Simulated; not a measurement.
**Ge_Ga in GaN (F-43m), charge +1**

Wanted: the geometry of Ge_Ga at charge +1 in GaN (F-43m), and the states that it brings. We take a cell of 54 host atoms with 1 Ga taken out and 1 Ge put in.

Main program and level: unnamed code; plane-wave PAW DFT, r2SCAN and HSE06; relaxation and single points of a defect supercell at fixed charge in a uniform background.

**1. The structure**

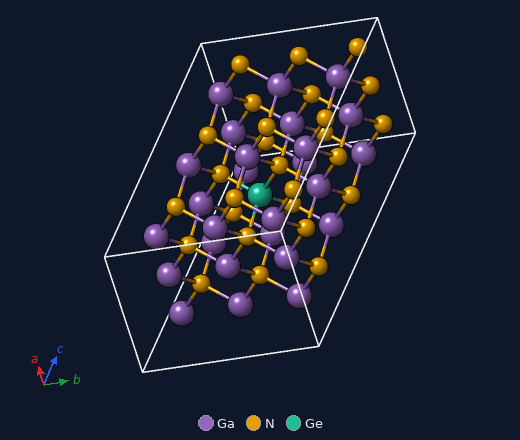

Start, viewed from a free direction; gallium purple, nitrogen orange, germanium teal.

The cell holds 54 atoms: 26 Ga, 27 N and 1 Ge. Cell: a = 9.542 Å, b = 9.542 Å, c = 9.542 Å, α = 60.0°, β = 60.0°, γ = 60.0°. It derives from GaN (space group F-43m). Nearest the centre at fractional (0.333, 0.667, 0.667): Ge35 at 0.00 Å, N36 at 1.95 Å, N34 at 1.95 Å, N30 at 1.95 Å, N18 at 1.95 Å, Ga13 at 3.18 Å, Ga5 at 3.18 Å, Ga23 at 3.18 Å. The cell carries charge +1.

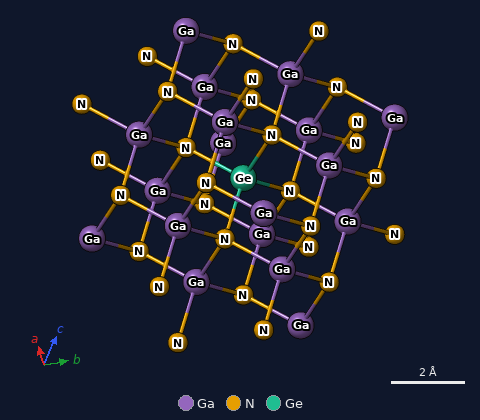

The atoms within 5 Å of the centre.

Coordinates:

```xyz
54
Lattice="0.0000 6.7473 6.7473 6.7473 0.0000 6.7473 6.7473 6.7473 0.0000" Properties=species:S:1:pos:R:3 pbc="T T T"
Ga    0.0000    0.0000    0.0000
N     1.1245    1.1245    1.1245
Ga    2.2491    2.2491    0.0000
N     3.3736    3.3736    1.1245
Ga    4.4982    4.4982    0.0000
N     5.6227    5.6227    1.1245
Ga    2.2491    0.0000    2.2491
N     3.3736    1.1245    3.3736
Ga    4.4981    2.2491    2.2491
N     5.6228    3.3736    3.3736
Ga    6.7473    4.4982    2.2491
N     7.8719    5.6227    3.3736
Ga    4.4982    0.0000    4.4982
N     5.6227    1.1245    5.6227
Ga    6.7473    2.2491    4.4982
N     7.8719    3.3736    5.6227
Ga    8.9964    4.4982    4.4982
N    10.1209    5.6227    5.6227
Ga    0.0000    2.2491    2.2491
N     1.1245    3.3736    3.3736
Ga    2.2491    4.4981    2.2491
N     3.3736    5.6228    3.3736
Ga    4.4982    6.7473    2.2491
N     5.6227    7.8719    3.3736
Ga    2.2491    2.2491    4.4981
N     3.3736    3.3736    5.6228
Ga    4.4981    4.4981    4.4981
N     5.6228    5.6228    5.6228
Ga    6.7473    6.7473    4.4981
N     7.8719    7.8719    5.6228
Ga    4.4982    2.2491    6.7473
N     5.6227    3.3736    7.8719
Ga    6.7473    4.4981    6.7473
N     7.8719    5.6228    7.8719
Ge    8.9964    6.7473    6.7473
N    10.1209    7.8719    7.8719
Ga    0.0000    4.4982    4.4982
N     1.1245    5.6227    5.6227
Ga    2.2491    6.7473    4.4982
N     3.3736    7.8719    5.6227
Ga    4.4982    8.9964    4.4982
N     5.6227   10.1209    5.6227
Ga    2.2491    4.4982    6.7473
N     3.3736    5.6227    7.8719
Ga    4.4981    6.7473    6.7473
N     5.6228    7.8719    7.8719
Ga    6.7473    8.9964    6.7473
N     7.8719   10.1209    7.8719
Ga    4.4982    4.4982    8.9964
N     5.6227    5.6227   10.1209
Ga    6.7473    6.7473    8.9964
N     7.8719    7.8719   10.1209
Ga    8.9964    8.9964    8.9964
N    10.1209   10.1209   10.1209
```

Screening for the image-charge correction: ε∞ = 6.00, ε0 = 10.56, computed on the host (DFPT, PBEsol).

The cell's shortest repeat is 9.5 Å.

**2. Relaxation, r2SCAN**

Each atom starts 0.05 Å or so off its site in a random direction: a symmetric start keeps its symmetry, and would miss off-centre moves and Jahn–Teller distortions. Forces are taken on a 2×2×2 shifted mesh. The cell holds 1 electron fewer than the neutral one, with a uniform background that keeps it neutral on the whole.

qp1.relax/input.yaml reads:

```yaml
crystal:
  lattice:
    - [0.0, 2.24909695, 2.24909695]
    - [2.24909695, 0.0, 2.24909695]
    - [2.24909695, 2.24909695, 0.0]
  atoms:
    - { symbol: Ga, position: [0.0, 0.0, 0.0] }
    - { symbol: "N", position: [0.25, 0.25, 0.25] }
  supercell: [3, 3, 3]
  defects: [{ substitution: { at: 34, symbol: Ge } }]
total_charge: 1
basis:
  ecutwfc: 500
  xc_grid: 2
hamiltonian:
  xc: r2scan
  pseudopotentials: { kind: paw, paw: { folder: soft_1 } }
kpoints:
  mp_grid: { grid: [2, 2, 2], shift: [0.5, 0.5, 0.5] }
scf:
  occupations: { method: fixed }
  max_iter: 80
output:
  forces: true
  charged_corrections:
    epsilon: 6.0
    static_epsilon: 10.56
    defect_position: [0.333333, 0.666667, 0.666667]
relax:
  f_tol: 0.02
  max_steps: 60
  random_displacement: { amplitude: 0.05, seed: 7186 }
checkpoint:
  write: "../qp1.relax.run"
  compress: false
  write_wavefunctions: true
  write_every: 100000
```

Command:

```
$ dft run input.yaml --threads 32 --pin off --max-ram 84787MiB --backend cuda --events-out ev --progress --plain --runs-dir out --max-vram 78GiB
```

Numbers of over 12 decimals in the logs are rounded to 6 here.

Output:

```text
[... repeated set-up lines and file paths are left out, and long positions are rounded to six places ...]
Engine: dft, aarch64-unknown-linux-gnu
Pseudopotentials: kind: paw
Pseudopotential: Ga, paw, valence charge 13, recommended cutoff 500 eV (meta_gga), soft_1/Ga.paw
Pseudopotential: N, paw, valence charge 5, recommended cutoff 500 eV (meta_gga), soft_1/N.paw
Pseudopotential: Ge, paw, valence charge 14, recommended cutoff 500 eV (meta_gga), soft_1/Ge.paw
Functional definition: r2SCAN
  parameter k0 = 0.174
  parameter k1 = 0.065
  parameter a1 = 4.9479
  exchange = r2scan_x(k0 = k0, k1 = k1, a1 = a1)
  correlation = r2scan_c
[...]
Crystal: 54 atoms, lattice volume = 614.353 Å³
Basis set: ecut = 500 eV, 15593 PW (Γ), exchange–correlation on 144×144×144 points (8 copies of the dense FFT grid, shifted against one another)
Bands: 297, of which v1, the nominal top of the filled ones, is band 243 counted from 1 (242 counted from 0)
Symmetry: 1 space group operations
k-points: 4 of 8 (time reversal used)
Non-local potential: Ga, projectors of the file, l = 0: 2, l = 1: 2, l = 2: 3, l = 3: 1
Non-local potential: N, projectors of the file, l = 0: 2, l = 1: 2, l = 2: 1
Non-local potential: Ge, projectors of the file, l = 0: 2, l = 1: 2, l = 2: 3, l = 3: 1
PAW form: soft (Blöchl's): semilocal exchange-correlation on the pseudo side does not see the compensation charge
PAW frozen core: Ga, regenerated for the run's functional (the file was generated under x = pbe(κ = 0.804, μ = 0.219515), c = pbe(β = 0.066725))
PAW frozen core: N, regenerated for the run's functional (the file was generated under x = pbe(κ = 0.804, μ = 0.219515), c = pbe(β = 0.066725))
PAW frozen core: Ge, regenerated for the run's functional (the file was generated under x = pbe(κ = 0.804, μ = 0.219515), c = pbe(β = 0.066725))
PAW one-centre angular grid: Ga, 590 points (default); XC on 160 Gauss nodes
PAW one-centre angular grid: N, 302 points (default); XC on 160 Gauss nodes
PAW one-centre angular grid: Ge, 590 points (default); XC on 160 Gauss nodes
Initial density: superposition of atomic densities (chi_scale 0.1, normalization cell, long waves kept (reshape's long-wave potential 0.09 eV rms))
Initial wavefunctions: pseudopotential atomic-orbital guess
[...]
Functional: x = r2scan, c = r2scan; τ floored in thin density (d = 2e-4 eV/Å³)
SCF iter   1: F=—  HF=-113299.258381 eV  |Δ(HF+E_count)|=         —  Δρ=1.22e-1  dr2=7.32e1  dr2_τ=7.66e0  Hψ=4053
preconditioner: auto → Resta (q_TF=auto, 2.624 Å⁻¹)  ε∞=4.3  [insulator: Δε(μ)=3.313 eV  Ē_g=18.181 eV  n_scr=168 (ndim 8)  ℏωp=33.0 eV  f_vac=0.000  ε∞_Penn≈4.3]
SCF iter   2: F=—  HF=-113282.799637 eV  |Δ(HF+E_count)|=    1.65e1  Δρ=5.33e-2  dr2=1.02e1  dr2_τ=1.03e0  Hψ=2274
[...]
SCF iter   9: F=-113283.260157 eV  HF=-113283.260159 eV  |Δ(HF+E_count)|=   6.13e-6  Δρ=2.16e-5  dr2=2.86e-6  dr2_τ=2.76e-7  Hψ=3389
SCF 1 converged in 9 iterations: F = -113283.260157 eV  dr2 = 2.86e-6
  greatest PAW one-centre occupation: 0.998 electrons in one spin orbital (limit 2), on the Ge atom at site 34 (counted from 0), in its partial waves of l = 2
relax step   1: F+E_penalty+E_count = -113283.26015731 eV  Δ(F+E_penalty+E_count) = +0.000e0 eV  max|allowed force component| = 2.199e0 eV/Å  Δτ_max = 0.0000 Å  (9 SCF iters, dr2 threshold 1.00e-5 eV, accepted)
[... the SCF cycles and remarks between the steps are left out from here to the last step ...]
relax step   2: F+E_penalty+E_count = -113284.64469798 eV  Δ(F+E_penalty+E_count) = -1.385e0 eV  max|allowed force component| = 1.306e0 eV/Å  Δτ_max = 0.0581 Å  (6 SCF iters, dr2 threshold 1.00e-4 eV, accepted)
relax step   3: F+E_penalty+E_count = -113285.08047560 eV  Δ(F+E_penalty+E_count) = -4.358e-1 eV  max|allowed force component| = 6.579e-2 eV/Å  Δτ_max = 0.0576 Å  (6 SCF iters, dr2 threshold 1.00e-4 eV, accepted)
[...]
SCF iter   1: F=—  HF=-113285.079062 eV  |Δ(HF+E_count)|=         —  Δρ=3.92e-4  dr2=5.25e-4  dr2_τ=1.55e-3  Hψ=2700
[...]
SCF iter   6: F=-113285.081273 eV  HF=-113285.081273 eV  |Δ(HF+E_count)|=   1.02e-8  Δρ=1.57e-6  dr2=1.61e-8  dr2_τ=1.38e-9  Hψ=3776
SCF 4 converged in 6 iterations: F = -113285.081273 eV  dr2 = 1.61e-8
relax step   4: F+E_penalty+E_count = -113285.08127334 eV  Δ(F+E_penalty+E_count) = -7.977e-4 eV  max|allowed force component| = 3.160e-3 eV/Å  Δτ_max = 0.0047 Å  (6 SCF iters, accepted)
[...]
NSCF: frozen V_eff on 4 k-points
the band table was solved once a step of the walk had ended and its energy, with any forces and stress, was formed, with the checks that follow a solve (5296 applications of the Hamiltonian). They found nothing against the state; [...]
[...]
iter 1 solved again at ethr=3.51e-12 eV; its pass at ethr=3.10e-3 eV (dr2=1.70e-8 eV) is discarded
SCF iter   1: F=—  HF=-113285.081273 eV  |Δ(HF+E_count)|=         —  Δρ=1.57e-6  dr2=1.61e-8  dr2_τ=1.38e-9  Hψ=4271
[...]
SCF iter   2: F=-113285.081273 eV  HF=-113285.081273 eV  |Δ(HF+E_count)|=   4.44e-9  Δρ=9.03e-7  dr2=5.57e-9  dr2_τ=1.87e-10  Hψ=3104
SCF 5 converged in 2 iterations: F = -113285.081273 eV  dr2 = 5.57e-9
[...]
NSCF: frozen V_eff on 4 k-points
the band table was solved once a step of the walk had ended and its energy, with any forces and stress, was formed, with the checks that follow a solve (3880 applications of the Hamiltonian). They found nothing against the state; [...]
SCF converged after 2 iterations
Free energy (F): -113285.081273 eV
Harris-Foulkes:  -113285.081273 eV  (|F-HF|=3.16e-9)
Internal energy: -113285.081273 eV  (E = F + TS)
E sigma→0 (E₀):  -113285.081273 eV
Fermi energy:    9.395118 eV
--- Per-component energies (eV) ---
  E_band       = -503.643171
  E_kinetic    = 6458.285278
  E_local      = -38814.553523  (includes V_loc(G=0)·N_el)
  E_nonlocal   = -1121.772807
  E_hartree    = 24317.080844
  E_xc         = -3125.417527
  E_vxc        = -3775.819494  (∫ρ·V_xc dr)
  E_paw        = -57838.676228  (= ΣΔE_a)
  E_vpaw       = -12089.855047  (= ΣTr[D̂ρ^β])
  E_aug_tail   = 0.000448  (compensation charges beyond the density's cutoff)
  E_vtau       = 205.910003  (kinetic-family band-sum trace: ∫τ·v_τ [+ j·A + Jᵃ·Aᵃ] dr)
  E_ewald      = -43141.164049
  E_core_change = -18.863709  (= ΣΔE_core)
  E_smearing   = -0.000000  (= −TS)
  E_closure    = 0.000000  (closes the sum)
  E_deformation_potential = 18.115927  (in the stress; not in F)
  Σ components = -113285.081273   (vs F -113285.081273, Δ=0.00e0)
--- Forces (eV/Å), atoms counted from 1 ---
  atom   1  Ga    -0.00041889     0.00012146     0.00003260
  atom   2  N      0.00037055    -0.00062323    -0.00077334
  [... 2 atoms left out ...]
  atom   5  Ga     0.00075550    -0.00122758     0.00093392
  [... 1 atom left out ...]
  [... 48 more lines of this table ...]
  max |Σ_I F_I| component: 5.00e-3 eV/Å
--- Charged-cell corrections in eV (Makov–Payne, q = +1.000 e, ε = 10.560) ---
  F (periodic)     = -113285.081273  (uncorrected; the corrections below are reported, never added to it)
  E_corr1          = +0.231646  (monopole, q²α_M/2εL)
  F Makov-Payne    = -113284.849627  (F + E_corr1; no measured alignment; for a localised charge, not one spread in a band: unchecked)
  no potential alignment in this run, which stands beside a crystal: run the host's input off dft write-host-input, and read the two finished runs by dft place-levels (neither reads a slab, a wire or a sheet, whose cell leaves a vacuum)
--- Band table (eV) ---
  k-point 0: bands = ["-15.4417", "-15.4415", "-15.4415", "-15.3226", "-15.3226", "-7.4886", "-6.9174", "-6.6410", "-6.5016", "-6.5016", [... rest cut ...]
  k-point 1: bands = ["-15.4417", "-15.4415", "-15.4415", "-15.3226", "-15.3226", "-7.4134", "-6.9082", "-6.7518", "-6.6195", "-6.5803", [... rest cut ...]
--- Relaxed structure (4 steps of the walk, 4 accepted, 0 SCFs on fresh bases) ---
  F+E_penalty+E_count = -113285.08127334 eV   max|allowed force component| = 3.160e-3 eV/Å
  atoms:
    - { symbol: Ga, position: [-0.000986, 0.001142, 0.000621] }
    - { symbol: N, position: [0.082822, 0.083993, 0.083478] }
    [... 2 atoms left out ...]
    - { symbol: Ga, position: [-0.000644, 0.003391, 0.665507] }
    [... 1 atom left out ...]
  [... 48 more lines of this table ...]
```

Run time: 6.1 s. Hardware: 1 × NVIDIA GB200 with 32 threads of Arm Neoverse V2, shared host; peak memory 2.3 GiB; 22 s of CPU time.

Step by step:

| step | energy less that of the first step (eV) | largest force component (eV/Å) |
| --- | --- | --- |
| 1 | 0.0000 | 2.1994 |
| 2 | -1.3845 | 1.3058 |
| 3 | -1.8203 | 0.0658 |
| 4 | -1.8211 | 0.0032 |

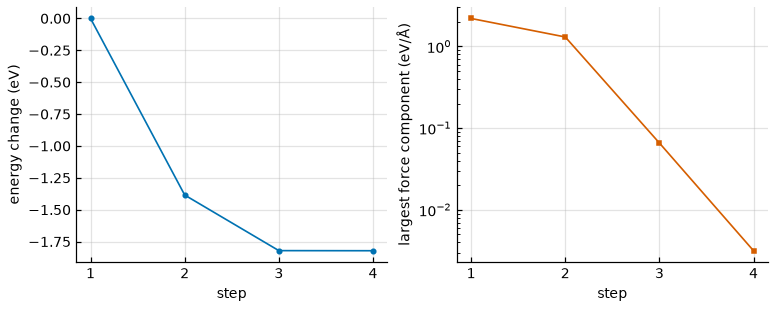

Energy and largest force along the relaxation.

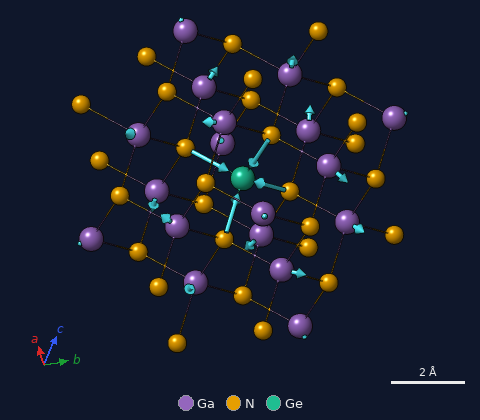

Displacements in the relaxation from the typed sites near the centre, exaggerated, the mean shift taken out; the longest in the cell stands for 0.06 Å.

The atoms that moved most (Å, from the sites as typed, ahead of the random displacement, the mean shift of all atoms taken out):

| atom | dx | dy | dz | length |
| --- | --- | --- | --- | --- |
| N18 | -0.035 | 0.035 | 0.035 | 0.061 |
| N34 | 0.035 | 0.035 | -0.035 | 0.061 |
| N36 | -0.035 | -0.035 | -0.035 | 0.061 |
| N30 | 0.035 | -0.035 | 0.035 | 0.061 |
| Ga17 | -0.018 | -0.010 | -0.010 | 0.023 |
| Ga33 | -0.010 | -0.010 | -0.018 | 0.022 |
| Ga29 | -0.010 | -0.018 | -0.010 | 0.022 |
| Ga13 | 0.010 | 0.018 | -0.010 | 0.022 |

The largest force component ends at 0.0032 eV/Å, within the tolerance of 0.02 eV/Å. The energy fell by 1.82 eV, counted from the randomly displaced start.

Neighbours of Ge35 at the end:

| atom | distance (Å) |
| --- | --- |
| N30 | 1.887 |
| N34 | 1.887 |
| N18 | 1.887 |
| N36 | 1.887 |
| Ga47 | 3.195 |
| Ga25 | 3.195 |
| Ga51 | 3.195 |
| Ga5 | 3.195 |
| Ga31 | 3.195 |
| Ga29 | 3.195 |
| Ga21 | 3.195 |
| Ga13 | 3.195 |
| Ga33 | 3.195 |
| Ga53 | 3.195 |
| Ga23 | 3.195 |
| Ga17 | 3.195 |

(Part 1 of 2 ends here.)

[Logs are printed without paths, hosts, clocks, repeated set-up lines and the standing remarks that a program may print on its own settings, such as how far it seeks lower states.]

[Hosts, paths, dates, database ids (printed as entryN), source tags and the programs' standing remarks are cut or masked in the printed files.]

[A defect's name tells the site on which it was built; relaxed atoms can leave that site.]

[For some hosts the program warned that the k-mesh of the response run may be too coarse for force constants and the static dielectric constant; such warnings are not shown here.]
